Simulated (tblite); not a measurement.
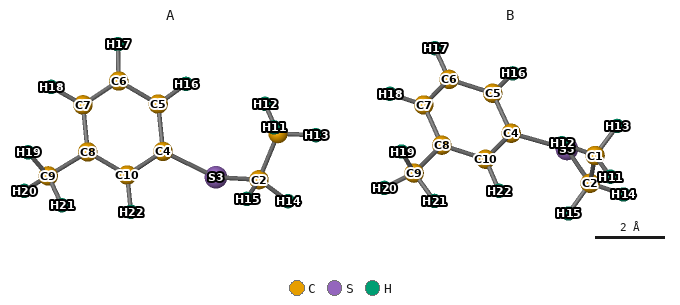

Two geometries of C₉H₁₂S, drawn at one scale. One is the start of a relaxation, the other its converged end. Style: ball-and-stick. Shown at a tilt.

Theory: GFN2-xTB geometry optimisation, gas phase (tblite 0.8.0). 

Question: Which geometry has the lower energy?

Answer: Structure B is the relaxed one. The energy falls by 60.2 kJ/mol in 211 geometry steps. The largest move after the best rigid fit is that of H12, 2.30 Å. Largest moves by element: H 2.30 Å, C 1.13 Å, S 0.93 Å. Among the contacts that change: C2–S3 1.774 → 1.828 Å, C2–H14 1.132 → 1.090 Å, C1–H13 1.117 → 1.087 Å, C7–H18 1.106 → 1.080 Å. Among the angles between lasting bonds that change: C2–S3–C4 114.9° → 104.2°, C2–C1–H12 115.3° → 110.8°, C2–C1–H13 105.8° → 110.2°. Groups turn about C1–C2 by about 65°, S3–C4 by about 60°, C8–C9 by about 25°.
